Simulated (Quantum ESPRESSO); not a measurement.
# 1T-ZrS2, 2 layers, AA stacking, stepped through biaxial strain, part 3 of 7

Wanted: a table for 1T-ZrS2, 2 layers, AA stacking against biaxial strain, and what can be fitted to it.

Quantum ESPRESSO 7.5; plane-wave DFT, PBE, GBRV ultrasoft pseudopotentials.

So far. Step 2 (Variable-cell relaxation of the reference):  The last row is no step: it is a fresh SCF in the final cell with a new plane-wave basis, +0 meV from the row before. Step 3 (Relaxation with pw.x, -4 %): The relaxation lowers the energy by 20 meV an atom.

## (4) Ground state, -4 %

The self-consistent run of this member.

Level of this step: plane-wave DFT, PBE, GBRV ultrasoft pseudopotentials (Quantum ESPRESSO 7.5).

Contents of m0.scf.in:

```
&control
  prefix = 'm0.scf'
  outdir = './out'
  pseudo_dir = './pseudo'
  calculation = 'scf'
  tprnfor = .true.
/
&system
  ibrav = 0
  nat = 6
  ntyp = 2
  ecutwfc = 40
  ecutrho = 200
  occupations = 'smearing'
  smearing = 'fd'
  degauss = 0.002
  nbnd = 28
/
&electrons
  conv_thr = 1e-09
  mixing_beta = 0.4
  electron_maxstep = 120
  mixing_mode = 'plain'
/
ATOMIC_SPECIES
  S   32.0600  s_pbe_v1.4.uspp.F.UPF
  Zr  91.2240  zr_pbe_v1.uspp.F.UPF
CELL_PARAMETERS angstrom
  3.49769101824000 0.00000000000000 0.00000000000000
  -1.74884550912000 3.02908927680000 0.00000000000000
  0.00000000000000 0.00000000000000 24.50160826000000
ATOMIC_POSITIONS crystal
  S   0.666666666700 0.333333333300 0.318499284300
  Zr  0.000000000000 0.000000000000 0.380820021300
  S   0.333333333300 0.666666666700 0.443006435300
  S   0.666666666700 0.333333333300 0.556993564700
  Zr  0.000000000000 0.000000000000 0.619179978700
  S   0.333333333300 0.666666666700 0.681500715700
K_POINTS automatic
  12 12 1 0 0 0
```

Command:

```bash
> OMP_NUM_THREADS=1 mpirun -n 4 pw.x -nk 4 -in m0.scf.in > m0.scf.out
```

The program printed:

```text
[banner, memory and clock lines left out]
Program PWSCF v.7.5 starts
[citation notice left out]

[...]
Message from routine setup:
[...]
bravais-lattice index     =            0
     lattice parameter (alat)  =       6.6097  a.u.
     unit-cell volume          =    1751.8008 (a.u.)^3
     number of atoms/cell      =            6
     number of atomic types    =            2
     number of electrons       =        48.00
     number of Kohn-Sham states=           28
     kinetic-energy cutoff     =      40.0000  Ry
     charge density cutoff     =     200.0000  Ry
     scf convergence threshold =      1.0E-09
     mixing beta               =       0.4000
     number of iterations used =            8  plain     mixing
     Exchange-correlation= SLA  PW   PBE  PBE
                           (   1   4   3   4   0   0   0)

[...]
PseudoPot. # 1 for S  read from file:
     ./pseudo/s_pbe_v1.4.uspp.F.UPF
     Pseudo is Ultrasoft + core correction, Zval =  6.0
     Generated by new atomic code, or converted to UPF format
     Using radial grid of  907 points,  6 beta functions with:
                l(1) =   0
                l(2) =   0
                l(3) =   1
                l(4) =   1
                l(5) =   2
                l(6) =   2
     Q(r) pseudized with  8 coefficients,  rinner =    1.300   1.300   1.300
                                                       1.300   1.300

     PseudoPot. # 2 for Zr read from file:
     ./pseudo/zr_pbe_v1.uspp.F.UPF
     Pseudo is Ultrasoft + core correction, Zval = 12.0
     Generated by new atomic code, or converted to UPF format
     Using radial grid of  887 points,  6 beta functions with:
                l(1) =   0
                l(2) =   0
                l(3) =   1
                l(4) =   1
                l(5) =   2
                l(6) =   2
     Q(r) pseudized with  6 coefficients,  rinner =    1.200   1.200   1.200
                                                       1.200   1.200

     atomic species   valence    mass     pseudopotential
     S                 6.00    32.06000     S ( 1.00)
     Zr               12.00    91.22400     Zr( 1.00)

     12 Sym. Ops., with inversion, found

[...]
number of k points=    19  Fermi-Dirac smearing, width (Ry)=  0.0020
[...]
Dense  grid:    83711 G-vectors     FFT dimensions: (  30,  30, 216)

     Smooth grid:    59737 G-vectors     FFT dimensions: (  27,  27, 192)

     Initial potential from superposition of free atoms

     starting charge      47.9956, renormalised to      48.0000

     negative rho (up, down):  1.197E-01 0.000E+00
     Starting wfcs are   42 randomized atomic wfcs

     per-process dynamical memory:    72.7 Mb

     Self-consistent Calculation

     iteration #  1     ecut=    40.00 Ry     beta= 0.40
     Davidson diagonalization with overlap
     ethr =  1.00E-02,  avg # of iterations =  2.0

     Threshold (ethr) on eigenvalues was too large:
     Diagonalizing with lowered threshold

     Davidson diagonalization with overlap
     ethr =  6.49E-04,  avg # of iterations =  1.5

     negative rho (up, down):  1.215E-01 0.000E+00

     total energy              =    -295.31003914 Ry
     estimated scf accuracy    <       0.32797061 Ry

     iteration #  2     ecut=    40.00 Ry     beta= 0.40
[...]
negative rho (up, down):  1.233E-01 0.000E+00

[...]
total energy              =    -295.34295873 Ry
     estimated scf accuracy    <       0.04725075 Ry

     iteration #  3     ecut=    40.00 Ry     beta= 0.40
[...]
negative rho (up, down):  1.241E-01 0.000E+00

[...]
total energy              =    -295.35475213 Ry
     estimated scf accuracy    <       0.01159003 Ry

     iteration #  4     ecut=    40.00 Ry     beta= 0.40
[...]
negative rho (up, down):  1.251E-01 0.000E+00

[...]
total energy              =    -295.35624897 Ry
     estimated scf accuracy    <       0.00248318 Ry

     iteration #  5     ecut=    40.00 Ry     beta= 0.40
[...]
negative rho (up, down):  1.251E-01 0.000E+00

[...]
total energy              =    -295.35654320 Ry
     estimated scf accuracy    <       0.00094295 Ry

     iteration #  6     ecut=    40.00 Ry     beta= 0.40
[...]
negative rho (up, down):  1.252E-01 0.000E+00

[...]
total energy              =    -295.35655229 Ry
     estimated scf accuracy    <       0.00036859 Ry

[...]
iteration # 10     ecut=    40.00 Ry     beta= 0.40
[...]
negative rho (up, down):  1.250E-01 0.000E+00

[...]
total energy              =    -295.35662815 Ry
     estimated scf accuracy    <       0.00000054 Ry

     iteration # 11     ecut=    40.00 Ry     beta= 0.40
[...]
negative rho (up, down):  1.250E-01 0.000E+00

[...]
total energy              =    -295.35662825 Ry
     estimated scf accuracy    <          6.9E-09 Ry

     iteration # 12     ecut=    40.00 Ry     beta= 0.40
[...]
negative rho (up, down):  1.250E-01 0.000E+00

[...]
total energy              =    -295.35662827 Ry
     estimated scf accuracy    <          1.6E-09 Ry

     iteration # 13     ecut=    40.00 Ry     beta= 0.40
[...]
negative rho (up, down):  1.250E-01 0.000E+00

[...]
End of self-consistent calculation

          k = 0.0000 0.0000 0.0000 (  7557 PWs)   bands (ev):

   -47.9603 -47.9603 -26.0818 -26.0813 -25.8594 -25.8594 -25.8594 -25.8594
   -12.1836 -11.9534 -11.0397 -10.7541  -3.8802  -3.1726  -1.7478  -1.7478
    -1.7178  -1.7178  -0.9828   0.1131   0.7988   0.7988   0.8988   0.8988
     2.4727   2.4728   2.4954   2.4954

          k = 0.0000 0.0962 0.0000 (  7539 PWs)   bands (ev):

   -47.9579 -47.9579 -26.0753 -26.0748 -25.8881 -25.8881 -25.8655 -25.8655
   -12.1000 -11.8699 -11.0348 -10.7623  -3.7765  -3.0801  -2.0874  -1.9164
    -1.7093  -1.6722  -0.6156   0.1450   0.3196   0.3608   0.5565   0.6696
     2.5089   2.5140   2.7518   2.7734

[...]
the Fermi energy is     1.1170 ev

!    total energy              =    -295.35662827 Ry
     estimated scf accuracy    <          2.9E-10 Ry
     smearing contrib. (-TS)   =      -0.00000036 Ry
     internal energy E=F+TS    =    -295.35662792 Ry

     The total energy is F=E-TS. E is the sum of the following terms:
     one-electron contribution =   -1889.87630827 Ry
     hartree contribution      =     950.45326662 Ry
     xc contribution           =     -69.57515860 Ry
     ewald contribution        =     713.64157234 Ry

     convergence has been achieved in  13 iterations

     negative rho (up, down):  1.250E-01 0.000E+00

     Forces acting on atoms (cartesian axes, Ry/au):

     atom    1 type  1   force =     0.00000000    0.00000000   -0.00366204
     atom    2 type  2   force =     0.00000000   -0.00000000   -0.00318855
     atom    3 type  1   force =     0.00000000    0.00000000   -0.00077142
     atom    4 type  1   force =     0.00000000    0.00000000    0.00077142
     atom    5 type  2   force =     0.00000000   -0.00000000    0.00318855
     atom    6 type  1   force =     0.00000000    0.00000000    0.00366204

     Total force =     0.006953     Total SCF correction =     0.000070

[...]
```

Run time: 41 s. Hardware: 4 MPI ranks of Arm Neoverse V1, shared host; peak memory 0.68 GiB.

Read from the output:

| Quantity | Value |
| --- | --- |
| free energy | -4018.5316 eV |
| valence top, on the run's zero | 0.8988 eV |
| conduction bottom, on the run's zero | 1.349 eV |
| gap by band count | 0.4502 eV |

## (5) Potential by pp.x, -4 %

plot_num = 11 writes the bare and Hartree potential, from which vacuum levels or, in a crystal, the mean potential are read.

Contents of m0.pot.in:

```
&inputpp
  prefix = 'm0.scf'
  outdir = './out'
  filplot = 'm0.pot.dat'
  plot_num = 11
/
```

Command:

```bash
> OMP_NUM_THREADS=1 mpirun -n 4 pp.x -in m0.pot.in > m0.pot.out
```

The program printed:

```text
[banner, memory and clock lines left out]
Program POST-PROC v.7.5 starts

          URL

     ./out/m0.scf.save/

     IMPORTANT: XC functional enforced from input :
     Exchange-correlation= PBE
                           (   1   4   3   4   0   0   0)
     Any further DFT definition will be discarded
     Please, verify this is what you really want

     negative rho (up, down):  1.250E-01 0.000E+00

     Calling punch_plot, plot_num =  11
     Writing data to file  m0.pot.dat
     Message from routine chdens:
     namelist plot not found or invalid, exiting
```

Elapsed: 1.1 s, on 4 MPI ranks; peak memory 0.1 GiB.

Numbers from this step:

| Item | Value |
| --- | --- |
| slope of the potential above | 3.22e-5 eV/Å |
| upper vacuum line continued to the top atoms, over the valence top | 6.052 eV |
| slope of the potential below | -2.02e-5 eV/Å |
| lower vacuum line continued to the bottom atoms, over the valence top | 6.052 eV |
| vacuum level at the upper face over the valence top of the mesh | 6.052 eV |
| vacuum level at the lower face over the valence top of the mesh | 6.052 eV |

The potential energy, planar mean oscillates, so the rows of the table below give means over windows of 1.87 Å about each position, cut where the curve ends. Its maxima inside the range that stand out by 2 % of the span (Å: eV): 8.5: -5.59, 10.2: -5.56, 12.3: 5.01, 14.3: -5.56, 16.0: -5.59. Its minima: 7.8: -10.2, 9.3: -22.5, 10.8: -10.3, 13.7: -10.3, 15.2: -22.5, 16.7: -10.2.

Electrostatic potential energy of an electron; zero at the highest filled level of the SCF mesh. The potential energy, planar mean by z; means over each step:

```tsv
z (Å)	potential energy, planar mean (eV)
0.94	6.05
2.81	6.05
4.68	6.05
6.54	3.64
8.42	-11.0
10.29	-10.7
12.16	2.61
14.03	-8.83
15.90	-12.4
17.77	2.23
19.64	6.04
21.50	6.05
23.38	6.05
```

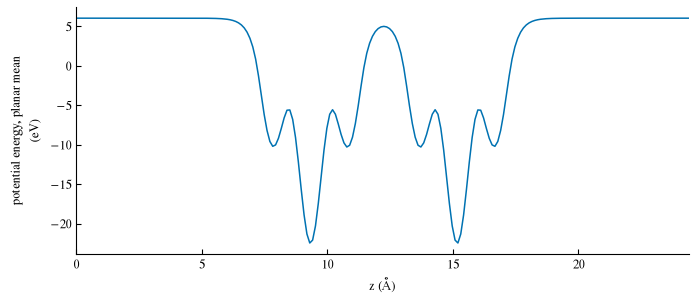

Potential energy, planar mean, plotted against z.

(Part 3 of 7 ends here.)

[Logs are printed without paths, hosts, clocks, repeated set-up lines and the standing remarks that a program may print on its own settings, such as how far it seeks lower states.]

[Hosts, paths, dates, database ids (printed as entryN), source tags and the programs' standing remarks are cut or masked in the printed files.]

[Maps of the electrostatic potential energy from the unnamed code leave out the sawtooth potential of an applied field or a dipole correction, so their vacuum need not be flat; planar profiles and work functions include it.]
